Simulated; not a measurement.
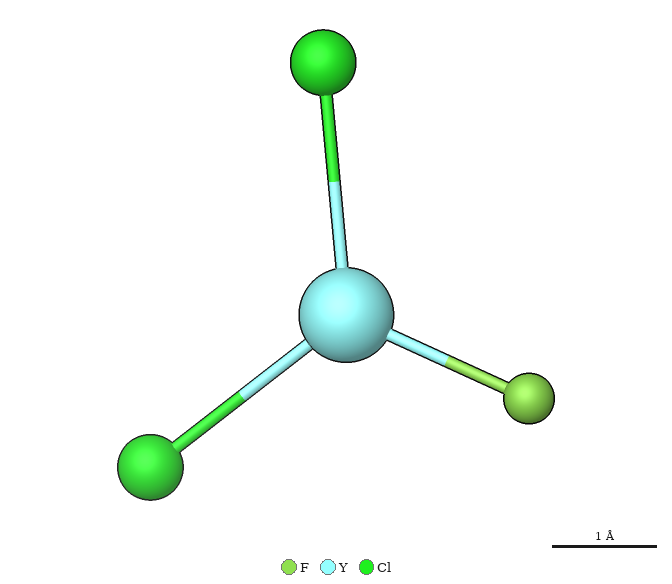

Starting geometry of the run.

The calculation was set up as follows.

```yaml
crystal:
  periodic: [false, false, false]
  atoms:
    - {symbol: F, position_ang: [0.985278, 1.265472, 1.295508]}
    - {symbol: Y, position_ang: [0.059046, 0.045404, 0.057387]}
    - {symbol: Cl, position_ang: [0.590221, -2.344166, 0.136423]}
    - {symbol: Cl, position_ang: [-1.578945, 0.972890, -1.509517]}
basis:
  gaussian: {orbitals: def2-SVP}
hamiltonian: {xc: {name: revPBE}, dispersion: d3bjatm}
md: {timestep: 2 fs, n_steps: 30, ensemble: nvt_nose_hoover, temperature: 300, initial_velocities: maxwell_boltzmann, seed: 559}
```

Command:

```sh
dft run in.yaml --threads 4 --pin off --events-out ev --progress --plain --max-ram 10444MiB
```

Output (its end):

```
mean field -28797.52259259 eV, -1058.2894356157 hartree, gradient 2.3e-5 eV, S^2 0.000000; 1 other end points of the search recorded, 0 dependent functions left out
the calculation of the forces begins
reference -28797.52267105 eV, -1058.2894384993 hartree; 27, 27 occupied and 54, 54 virtual orbitals, 827 factors
md step    30: t =    60.00 fs  T =   175.6 K  F+E_penalty+E_count = -28797.69177567 eV  E_kin = 0.045386 eV  conserved = -28797.64957277 eV  (27 SCF iters)
Total energy: -28797.69185414 eV, -1058.2956558629 hartree
Atom 0 at     1.028410     1.263477     1.150894 Å, force     0.169347     0.216334     0.209243 eV/Å
Atom 1 at    -0.025974     0.007444     0.067163 Å, force     0.225111    -0.663328     0.067404 eV/Å
Atom 2 at     0.734527    -2.390663     0.192970 Å, force    -0.224183     0.444163    -0.094007 eV/Å
Atom 3 at    -1.533144     1.115657    -1.513081 Å, force    -0.170275     0.002831    -0.182639 eV/Å
Dipole moment:    -0.180138     0.047601     0.165813 e Å
```

The run converged.

Time and hardware: the run behind this (4 atoms in its input) took 21 s (wall time) on 4 threads of Arm Neoverse V2. The host was shared, and the program was a development build.
